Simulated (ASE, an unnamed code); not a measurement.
## A ladder of settings on 1/2<111> screw dislocation dipole in Li (120 atoms)

One fixed geometry of 1/2<111> screw dislocation dipole in Li (120 atoms) is solved on a ladder of settings.

Calculated with the unnamed code; Kohn-Sham DFT, PBE, PAW (set soft_2), plane waves.

In doubt: the hybrid run may have settled on a false gap or state (step 3), so the values of those runs are not to be relied on; a hybrid run on one k-point (step 3), which bears on gaps, levels and energies.

### 1. Starting point

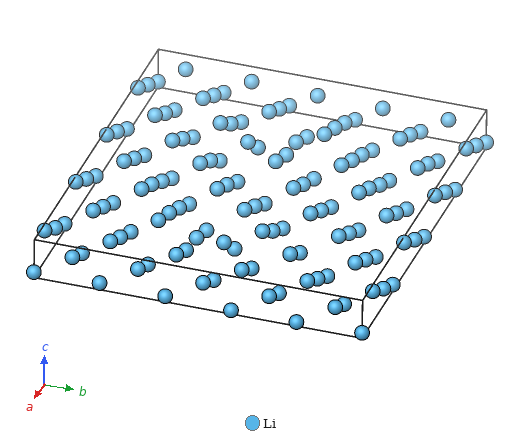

The cell as given, slightly off an axis (lithium blue). Some periodic images of atoms are drawn too.

The cell holds 120 atoms: 120 Li. Cell: a = 34.391 Å, b = 24.866 Å, c = 3.040 Å, α = 93.5°, β = 90.0°, γ = 90.0°. It derives from Li (bcc). Bcc Li (a = 3.51 Å), x, y, z along [11-2], [-110], [111], 4 x 5 x 1 period; two opposite 1/2<111> screw dislocations along z, half a cell apart on one glide plane, laid by the isotropic elastic field summed over images, cell tilted by half the Burgers vector; not relaxed, displaced by a Gaussian of 0.02 Å.

Before any run, some limits are plain. The cell is under 6 Å thick along one periodic direction, so every atom has periodic images of itself close by, which move with it. The host structure and its lattice constant were typed by rule, without a check against the phase diagram.

### 2. Plane-wave single point

This run is the reference for what follows, at a cutoff of 420 eV.

input.yaml

```yaml
crystal:
  lattice:
    - [34.39084, 0.0, 0.0]
    - [0.0, 24.81945, -1.51985]
    - [0.0, 0.0, 3.03975]
  atoms:
    - { symbol: Li, position: [0.87594, 0.09951, 0.175] }
    - { symbol: Li, position: [0.95771, 0.1007, 0.4836] }
    - { symbol: Li, position: [0.75101, 0.99939, 0.16387] }
    - { symbol: Li, position: [0.83319, 0.00118, 0.4744] }
    - { symbol: Li, position: [0.91648, 0.99969, 0.82196] }
    - { symbol: Li, position: [0.87436, 0.29986, 0.19464] }
    - { symbol: Li, position: [0.95836, 0.30047, 0.49735] }
    - { symbol: Li, position: [0.75067, 0.20073, 0.27474] }
    - { symbol: Li, position: [0.83386, 0.19945, 0.5511] }
    - { symbol: Li, position: [0.91612, 0.19978, 0.85431] }
    - { symbol: Li, position: [0.6246, 0.09968, 0.24411] }
    - { symbol: Li, position: [0.70784, 0.09946, 0.56166] }
    - { symbol: Li, position: [0.79102, 0.10019, 0.8799] }
    - { symbol: Li, position: [0.50043, 0.99985, 0.16959] }
    - { symbol: Li, position: [0.5829, 0.00136, 0.50871] }
    - { symbol: Li, position: [0.6663, 0.00015, 0.85015] }
    - { symbol: Li, position: [0.87507, 0.5005, 0.10624] }
    - { symbol: Li, position: [0.95813, 0.49908, 0.45124] }
    - { symbol: Li, position: [0.74988, 0.40047, 0.43277] }
    - { symbol: Li, position: [0.83387, 0.40023, 0.53137] }
    - { symbol: Li, position: [0.91623, 0.40101, 0.82593] }
    - { symbol: Li, position: [0.62483, 0.30039, 0.43557] }
    - { symbol: Li, position: [0.70899, 0.30122, 0.72881] }
    - { symbol: Li, position: [0.79085, 0.29884, 0.94] }
    - { symbol: Li, position: [0.50009, 0.20071, 0.35203] }
    - { symbol: Li, position: [0.58216, 0.19975, 0.68264] }
    - { symbol: Li, position: [0.6668, 0.20061, 0.98367] }
    - { symbol: Li, position: [0.37488, 0.10015, 0.2449] }
    - { symbol: Li, position: [0.45845, 0.1001, 0.58474] }
    - { symbol: Li, position: [0.54189, 0.1001, 0.93214] }
    - { symbol: Li, position: [0.2507, 0.00015, 0.15645] }
    - { symbol: Li, position: [0.33296, 0.00034, 0.5009] }
    - { symbol: Li, position: [0.41647, 4.0e-05, 0.83551] }
    - { symbol: Li, position: [0.87541, 0.69964, 0.07986] }
    - { symbol: Li, position: [0.95857, 0.70048, 0.42179] }
    - { symbol: Li, position: [0.7501, 0.6006, 0.93289] }
    - { symbol: Li, position: [0.83318, 0.60003, 0.36349] }
    - { symbol: Li, position: [0.91685, 0.60068, 0.75047] }
    - { symbol: Li, position: [0.6252, 0.49894, 0.70645] }
    - { symbol: Li, position: [0.70739, 0.5009, 0.08831] }
    - { symbol: Li, position: [0.79165, 0.49938, 0.68146] }
    - { symbol: Li, position: [0.50114, 0.3985, 0.58024] }
    - { symbol: Li, position: [0.58428, 0.40027, 0.89544] }
    - { symbol: Li, position: [0.66717, 0.39985, 0.21285] }
    - { symbol: Li, position: [0.37428, 0.30044, 0.42571] }
    - { symbol: Li, position: [0.45797, 0.30042, 0.77574] }
    - { symbol: Li, position: [0.54213, 0.30004, 0.11913] }
    - { symbol: Li, position: [0.24994, 0.2007, 0.25503] }
    - { symbol: Li, position: [0.33364, 0.20011, 0.63585] }
    - { symbol: Li, position: [0.41703, 0.20019, 0.00778] }
    - { symbol: Li, position: [0.12482, 0.09804, 0.1779] }
    - { symbol: Li, position: [0.20961, 0.10036, 0.52503] }
    - { symbol: Li, position: [0.29159, 0.0999, 0.88537] }
    - { symbol: Li, position: [0.99935, 0.99958, 0.13855] }
    - { symbol: Li, position: [0.08348, 0.99976, 0.48298] }
    - { symbol: Li, position: [0.16657, 0.00079, 0.81979] }
    - { symbol: Li, position: [0.87627, 0.89847, 0.11504] }
    - { symbol: Li, position: [0.95886, 0.90204, 0.45721] }
    - { symbol: Li, position: [0.75003, 0.79982, 0.06368] }
    - { symbol: Li, position: [0.83317, 0.80055, 0.41268] }
    - { symbol: Li, position: [0.91593, 0.80025, 0.77032] }
    - { symbol: Li, position: [0.62575, 0.69991, 0.93278] }
    - { symbol: Li, position: [0.70866, 0.70019, 0.30918] }
    - { symbol: Li, position: [0.79162, 0.70094, 0.69643] }
    - { symbol: Li, position: [0.50111, 0.6009, 0.82132] }
    - { symbol: Li, position: [0.58239, 0.60049, 0.1591] }
    - { symbol: Li, position: [0.66714, 0.60084, 0.52055] }
    - { symbol: Li, position: [0.37548, 0.49955, 0.72932] }
    - { symbol: Li, position: [0.45756, 0.49858, 0.0218] }
    - { symbol: Li, position: [0.54115, 0.4991, 0.37724] }
    - { symbol: Li, position: [0.24981, 0.39892, 0.30049] }
    - { symbol: Li, position: [0.33299, 0.399, 0.86722] }
    - { symbol: Li, position: [0.41703, 0.39965, 0.24109] }
    - { symbol: Li, position: [0.12508, 0.3013, 0.18883] }
    - { symbol: Li, position: [0.20924, 0.30009, 0.56563] }
    - { symbol: Li, position: [0.29309, 0.29956, 0.00867] }
    - { symbol: Li, position: [0.99959, 0.19984, 0.17267] }
    - { symbol: Li, position: [0.08345, 0.20053, 0.52218] }
    [... 36 atom lines left out ...]
    - { symbol: Li, position: [0.29141, 0.90026, 0.77381] }
    - { symbol: Li, position: [0.0, 0.79986, 0.10698] }
    - { symbol: Li, position: [0.0836, 0.79905, 0.44419] }
    - { symbol: Li, position: [0.1672, 0.79984, 0.76169] }
    - { symbol: Li, position: [0.04126, 0.69957, 0.76648] }
    - { symbol: Li, position: [0.04156, 0.89964, 0.78729] }
kpoints:
  mp_grid: { grid: [1, 1, 7] }
hamiltonian:
  xc: pbe
scf:
  occupations: { method: fermi_dirac, width: 0.1 }
output:
  forces: true
  stress: true
  populations: true
  dos:
    method: { smearing: { sigma: 0.08 } }
    de: 0.1
    projected: { site_lists: { Li: [Li] } }
  eigenvalues: true
  write_density: true
  write_potential: true
  volumetric_format: npy
```

Started as:

```console
dft run input.yaml --threads 4 --pin off --max-ram 8192MiB --backend cpu --events-out ev --progress --plain --runs-dir out
```

Numbers of over 12 decimals in the logs are rounded to 6 here.

The program printed:

```text
Engine: dft, aarch64-unknown-linux-gnu
Pseudopotentials: kind: paw
Pseudopotential: Li, paw, valence charge 3, recommended cutoff 420 eV (normal), Li.paw
[... 5 lines on functional and potentials left out ...]
Crystal: 120 atoms, lattice volume = 2594.614 Å³
Basis set: ecut = 420 eV, 50437 PW (Γ), exchange–correlation on 480×360×48 points (8 copies of the dense FFT grid, shifted against one another)
Bands: 300, of which v1, the nominal top of the filled ones, is band 180 counted from 1 (179 counted from 0)
Symmetry: 1 space group operations
Space group: P1 (ITA 1), of the structure as read, at distance tolerance 1.4e-4 Å
k-points: 4 of 7 (time reversal used)
[... 3 lines on functional and potentials left out ...]
Initial density: superposition of atomic densities (neutral atoms: chi_scale 0, normalization atom), corrected by the library's trained network
Initial wavefunctions: pseudopotential atomic-orbital guess
Functional: x = pbe(κ = 0.804, μ = 0.219515), c = pbe(β = 0.066725)
SCF iter   1: F=—  HF=-24562.840691 eV  |F-HF|=—  |Δ(HF+E_count)|=         —  Δρ=3.05e-4  dr2=3.62e-2  ethr=1.77e-3  ⟨swp⟩=10.0  Hψ=7164  notcnv=0  defer=188
preconditioner: auto → Kerker (q_TF=auto, 1.963 Å⁻¹)  [metal: Δε(μ)=0.023 eV  Ē_g=3.848 eV  σ=0.100 eV  W_gap=0.06  n_scr=258 (ndim 8)  ℏωp=8.0 eV  f_vac=0.000  D(μ)=54.30/eV (n_scr^D=258)]
SCF iter   2: F=—  HF=-24562.831450 eV  |F-HF|=—  |Δ(HF+E_count)|=   9.24e-3  Δρ=2.03e-4  dr2=1.39e-2  ethr=1.01e-5  ⟨swp⟩=3.5  Hψ=1531  notcnv=0  defer=139
SCF iter   3: F=—  HF=-24562.831257 eV  |F-HF|=—  |Δ(HF+E_count)|=   1.93e-4  Δρ=4.96e-5  dr2=3.64e-4  ethr=3.85e-6  ⟨swp⟩=1.0  Hψ=1021  notcnv=0  defer=139
SCF iter   4: F=—  HF=-24562.831213 eV  |F-HF|=—  |Δ(HF+E_count)|=   4.41e-5  Δρ=2.59e-5  dr2=1.20e-4  ethr=1.01e-7  ⟨swp⟩=1.2  Hψ=1043  notcnv=0  defer=139
SCF iter   5: F=—  HF=-24562.831240 eV  |F-HF|=—  |Δ(HF+E_count)|=   2.74e-5  Δρ=4.53e-6  dr2=1.72e-6  ethr=3.33e-8  ⟨swp⟩=1.0  Hψ=1021  notcnv=0  defer=139
SCF iter   6: F=—  HF=-24562.831357 eV  |F-HF|=—  |Δ(HF+E_count)|=   1.17e-4  Δρ=1.42e-6  dr2=1.93e-7  ethr=4.77e-10  ⟨swp⟩=2.0  Hψ=2000  notcnv=0  defer=139
SCF iter   7: F=-24562.831357 eV  HF=-24562.831357 eV  |F-HF|=1.49e-8  |Δ(HF+E_count)|=   3.56e-8  Δρ=3.08e-7  dr2=1.93e-8  ethr=2.78e-11  ⟨swp⟩=21.2  Hψ=8414  notcnv=0
SCF 1 converged in 7 iterations: F = -24562.831357 eV  dr2 = 1.93e-8
  greatest PAW one-centre occupation: 1.000 electrons in one spin orbital (limit 2), on the Li atom at site 83 (counted from 0), in its partial waves of l = 0
SCF converged after 7 iterations
Free energy (F): -24562.831357 eV
Harris-Foulkes:  -24562.831357 eV  (|F-HF|=1.49e-8)
Internal energy: -24561.026668 eV  (E = F + TS)
E sigma→0 (E₀):  -24561.929012 eV
Entropy (-TS):   -1.804689 eV (-15.039 meV/atom)
Fermi energy:    0.818815 eV
--- Per-component energies (eV) ---
  E_band       = -11054.917666
  E_kinetic    = 2518.902202
  E_local      = -16101.950307  (includes V_loc(G=0)·N_el)
  E_nonlocal   = -3992.656466
  E_hartree    = 4788.160265
  E_xc         = -1195.936531
  E_vxc        = -1539.060376  (∫ρ·V_xc dr)
  E_paw        = -2520.397742  (= ΣΔE_a)
  E_vpaw       = -1516.476405  (= ΣTr[D̂ρ^β])
  E_aug_tail   = 0.001459  (compensation charges beyond the density's cutoff)
  E_ewald      = -8057.149547
  E_smearing   = -1.804689  (= −TS)
  E_closure    = -0.000000  (closes the sum)
  Σ components = -24562.831357   (vs F -24562.831357, Δ=0.00e0)
--- Forces (eV/Å), atoms counted from 1 ---
  atom   1  Li    -0.04809486     0.02518991    -0.00867688
  atom   2  Li     0.03240097    -0.02716457     0.02068373
  atom   3  Li    -0.05753240     0.01134345     0.00233103
  atom   4  Li     0.02802276    -0.03447327     0.01636239
  atom   5  Li    -0.00277705     0.01611263    -0.01753467
  atom   6  Li     0.03638318     0.00283154    -0.00511356
  atom   7  Li    -0.00814871    -0.00478074     0.00865739
  atom   8  Li    -0.04218949    -0.00273844     0.01195244
  atom   9  Li    -0.00922522     0.00799731    -0.00412867
  atom  10  Li     0.03736085     0.01921130    -0.00678651
  atom  11  Li     0.00965279     0.03763580     0.00784783
  atom  12  Li     0.01275169     0.02026295    -0.00282477
  atom  13  Li     0.02835837     0.00925462    -0.00852057
  atom  14  Li    -0.03050676     0.00506390     0.00386804
[...]
atom 119  Li     0.01535117     0.00922787    -0.00065026
  atom 120  Li    -0.01205167     0.00045109    -0.00278825
  max |Σ_I F_I| component: 1.03e-6 eV/Å
--- Stress (GPa, compression-positive) ---
       -0.896730      -0.002806       0.051758
       -0.002806      -0.510639       0.114349
        0.051758       0.114349      -1.014466
  P = ⅓ Tr σ = -0.8073 GPa (-8.073 kbar)
--- Band table (eV) ---
  k-point 0: bands = ["-45.8628", "-45.8543", "-45.8472", "-45.8399", [... 284 levels ...], "5.2770", "5.2869", "5.2949", "5.3002", "5.3037", "5.5492", "5.5585", "6.0948", "6.0987", "6.1087", "6.1140", "6.3338"]
[...]
--- Löwdin populations: 120 sites ---
  site symbol       q [e]
     0     Li      2.9094
     1     Li      2.9123
     2     Li      2.9096
[...]
119     Li      2.9107
  spilling = 0.029950 (of n_electrons = 360.000000)
```

Elapsed: 10 min, on 4 threads of Arm Neoverse N1, shared host; peak memory 5.8 GiB; 37 min of CPU time.

In the SCF lines HF is the Harris–Foulkes energy and dr2 the Hartree energy of the density residual, in eV; the loop may stop once dr2 is under the threshold and the program's other checks hold. Hψ counts applications of the Hamiltonian.

The program notes that it cut back its work space to fit the memory limit.

Read from the output:

| Quantity | Value |
| --- | --- |
| free energy | -24562.8314 eV |
| free energy per atom | -204.6903 eV/atom |
| SCF cycles | 7 |
| pressure | -0.8073 GPa |
| r.m.s. force component | 0.02645 eV/Å |
| longest force | 0.1563 eV/Å |
| Fermi energy | 0.8188 eV |
| levels partly filled by over 2 per cent | 94 |
| spilling of the projection | 0.02995 |

The r.m.s. force component of 0.026 eV/Å and the pressure of -0.81 GPa set the scale for the differences below.

### 3. Functional PBE0 (Γ alone)

PBE0 mixes in a quarter of exact exchange at all ranges. Besides, the k-mesh goes from 1×1×7 to 1×1×1.

This step: Kohn-Sham DFT, PBE0, PAW (set soft_2), plane waves (unnamed code).

input.yaml, the sections that differ from step 2:

```yaml
kpoints:
  mp_grid: { grid: [1, 1, 1] }
hamiltonian:
  xc: pbe0
output:
  forces: true
  stress: true
  populations: intrinsic
  dos:
    method: { smearing: { sigma: 0.1 } }
    de: 0.1
    projected: { site_lists: { Li: [Li] } }
  eigenvalues: true
# crystal, scf: as in step 2
```

The program printed:

```text
Warning: output.stress: scf.convergence.dr2_threshold = 1e-7 eV (the SCF's general default) is looser than the 1.6e-9 eV advised for a printed stress (1e-10 eV for each atom of the cell: 120, of which 16 are counted). What an SCF threshold leaves in a stress goes as its square root, and in the free energy as the threshold itself, and one threshold admits the most on a small cell: [...]
Warning: output.stress: scf.exx.energy_threshold = 1e-6 eV is looser than the 1.6e-7 eV advised for a stress under a hybrid functional (1e-8 eV for each atom of the cell: 120, of which 16 are counted). Every SCF of the exchange loop can meet its threshold on dr2 while the loop round them stops early: [...]
[...]
Crystal: 120 atoms, lattice volume = 2594.614 Å³
Basis set: ecut = 420 eV, 50437 PW (Γ), exchange–correlation on 480×360×48 points (8 copies of the dense FFT grid, shifted against one another)
Bands: 300, of which v1, the nominal top of the filled ones, is band 180 counted from 1 (179 counted from 0)
Symmetry: 1 space group operations
[...]
k-points: 1
[...]
SCF iter   1: F=—  HF=-24665.907750 eV  |F-HF|=—  |Δ(HF+E_count)|=         —  Δρ=2.92e-3  dr2=2.82e-1  ethr=1.77e-3  ⟨swp⟩=14.0  Hψ=1945  notcnv=0  reapply=1
[...]
SCF iter   8: F=-24665.981929 eV  HF=-24665.981929 eV  |F-HF|=3.64e-12  |Δ(HF+E_count)|=  4.55e-10  Δρ=7.89e-8  dr2=2.41e-10  ethr=5.14e-12 (applied; sched 1.77e-12)  ⟨swp⟩=2.0  Hψ=505  notcnv=0
SCF 1 converged in 8 iterations: F = -24665.981929 eV  dr2 = 2.41e-10
[...]
the semilocal start has a gap of 0.002 eV: under exact exchange another state, often on complex orbitals, can lie lower than the one that it leads to. A single point with scf.lower_state_search: full and scf.eigensolver.gamma_real: false can look for it
[...]
Frozen-core exchange: fock
[...]
SCF iter  13: F=-24682.142571 eV  HF=-24682.142615 eV  |F-HF|=4.41e-5  |Δ(HF+E_count)|=   5.64e-5  Δρ=1.60e-5  dr2=5.43e-5  ethr=1.13e-8  ⟨swp⟩=3.0  Hψ=519  notcnv=0  defer=1
SCF 2 stopped early in 13 iterations: F = -24682.142571 eV  dr2 = 5.43e-5
  Residual-converged pass: ⟨swp⟩=3.0  Hψ=666  notcnv=0  max |occ|·‖R‖ = 3.8e-6 eV (tolerance 6.7e-6 eV)  dr2=5.41e-5  dr2_onsite=4.01e-7  max |Δocc| = 1.1e-9
[...]
hybrid outer 1: dexx = +1.773e-1 eV, tail = 2.00e-4 eV
Frozen-core exchange: fock
SCF iter   1: F=—  HF=-24682.137337 eV  |F-HF|=—  |Δ(HF+E_count)|=         —  Δρ=3.29e-5  dr2=5.30e-4  ethr=1.71e-7  ⟨swp⟩=17.0  Hψ=717  notcnv=0
[...]
SCF iter  33: F=-24682.143789 eV  HF=-24682.143789 eV  |F-HF|=1.04e-7  |Δ(HF+E_count)|=   5.50e-8  Δρ=1.44e-6  dr2=1.56e-7  ethr=3.34e-12 (applied; sched 1.58e-12)  ⟨swp⟩=4.0  Hψ=600  notcnv=0  defer=1
SCF 3 stopped early in 33 iterations: F = -24682.143789 eV  dr2 = 1.56e-7
[...]
hybrid outer 2: dexx = +2.298e-2 eV, tail = 1.97e-4 eV, Δε = 7.81e-2 eV (about 6.30e-3 eV left of the loop's levels), ΔF = 4.61e-3 eV/Å (tail 1.52e-1)
Frozen-core exchange: fock
SCF iter   1: F=—  HF=-24682.143762 eV  |F-HF|=—  |Δ(HF+E_count)|=         —  Δρ=7.22e-7  dr2=7.08e-8  ethr=7.52e-10  ⟨swp⟩=20.0  Hψ=714  notcnv=1
[...]
SCF iter  29: F=-24682.143762 eV  HF=-24682.143762 eV  |F-HF|=7.28e-12  |Δ(HF+E_count)|=    0.00e0  Δρ=2.98e-9  dr2=4.68e-12  ethr=5.52e-12 (applied; sched 1.00e-12)  ⟨swp⟩=2.0  Hψ=498  notcnv=0
SCF 4 converged in 29 iterations: F = -24682.143762 eV  dr2 = 4.68e-12
[...]
Frozen-core exchange: fock
SCF iter   1: F=—  HF=-24682.143762 eV  |F-HF|=—  |Δ(HF+E_count)|=         —  Δρ=6.66e-9  dr2=1.20e-11  ethr=3.38e-12 (applied; sched 1.00e-12)  ⟨swp⟩=20.0  Hψ=875  notcnv=1
[...]
SCF iter   2: F=-24682.143762 eV  HF=-24682.143762 eV  |F-HF|=0.00e0  |Δ(HF+E_count)|=    0.00e0  Δρ=6.59e-9  dr2=1.27e-11  ethr=5.52e-12 (applied; sched 1.00e-12)  ⟨swp⟩=2.0  Hψ=498  notcnv=0
SCF 5 converged in 2 iterations: F = -24682.143762 eV  dr2 = 1.27e-11
[...]
WARN: the filled states extend beyond the cell (their overlap across the Brillouin zone is 0.000, against 0 in a metal and nearly 1 for localised states). With one k-point a hybrid's gap, moments and forces can then be wrong. Use a denser k-mesh, or a larger cell for a defect
hybrid SCF converged: 4 outer / 77 inner (+8 warm-up), last move |dexx| = 5.00e-12 eV, tail = 4.61e-10 eV
Free energy (F): -24682.143762 eV
Frozen-core exchange: fock
[...]
Internal energy: -24681.183256 eV  (E = F + TS)
E sigma→0 (E₀):  -24681.663509 eV
Entropy (-TS):   -0.960506 eV (-8.004 meV/atom)
Fermi energy:    -0.222509 eV
[...]
--- Forces (eV/Å), atoms counted from 1 ---
  atom   1  Li    -0.05926520     0.02516915    -0.00916703
  atom   2  Li     0.03737319    -0.02427603     0.02053883
  atom   3  Li    -0.07341420     0.01710882     0.00169275
  atom   4  Li     0.03923209    -0.04264186     0.01594836
  atom   5  Li    -0.01593834     0.01506736    -0.01701150
  atom   6  Li     0.03473040     0.00110462    -0.00336021
  atom   7  Li    -0.01594748    -0.01019082     0.00934242
  atom   8  Li    -0.05663426    -0.00029815     0.01254236
  atom   9  Li    -0.00349433     0.00536450    -0.00481808
  atom  10  Li     0.04088061     0.03510569    -0.00681295
  atom  11  Li     0.01544819     0.05176590     0.00694998
  atom  12  Li     0.01398491     0.01808186    -0.00318001
  atom  13  Li     0.02735472     0.01537806    -0.00821405
  atom  14  Li    -0.03630815     0.00185422     0.00418144
[...]
atom 119  Li     0.02317421     0.00994680    -0.00069807
  atom 120  Li    -0.00741916    -0.00576225    -0.00224395
  max |Σ_I F_I| component: 1.88e-4 eV/Å
--- Stress (GPa, compression-positive) ---
        0.125136       0.098073       0.031532
        0.098073      -0.354269       0.001652
        0.031532       0.001652     -10.111100
  P = ⅓ Tr σ = -3.4467 GPa (-34.467 kbar)
--- Band table (eV) ---
[...]
--- intrinsic populations: 120 sites ---
  site symbol       q [e]
     0     Li      3.0038
     1     Li      2.9843
     2     Li      3.0154
[...]
119     Li      3.0108
  spilling = 0.000000 (of n_electrons = 360.000000)
```

It took 62 min on 4 threads; peak memory 6.8 GiB; 3.6 h of CPU time.

The program notes that the gap may close elsewhere in the zone, the gap was narrow in the semilocal warm-up, the stability of the SCF solution was not settled, the exchange threshold is loose for the stress and the SCF threshold is loose for the stress.

Keys that differ from the reference: hamiltonian.xc = "pbe0" and kpoints.mp_grid.grid = [1, 1, 1].

Forces differ from the reference by 6.7 meV/Å r.m.s.; the pressure by -2.6 GPa. It took 62 min and 85 cycles; the reference's time can't be set against it, since the two runs asked for unlike analyses. Against the run at Γ alone with the reference's functional, forces differ by 4.0 meV/Å r.m.s., and the level spacing by +0.14 eV.

(Continued in part 2 of 2.)

[Logs are printed without paths, hosts, clocks, repeated set-up lines and the standing remarks that a program may print on its own settings, such as how far it seeks lower states.]

[Hosts, paths, dates, database ids (printed as entryN), source tags and the programs' standing remarks are cut or masked in the printed files.]
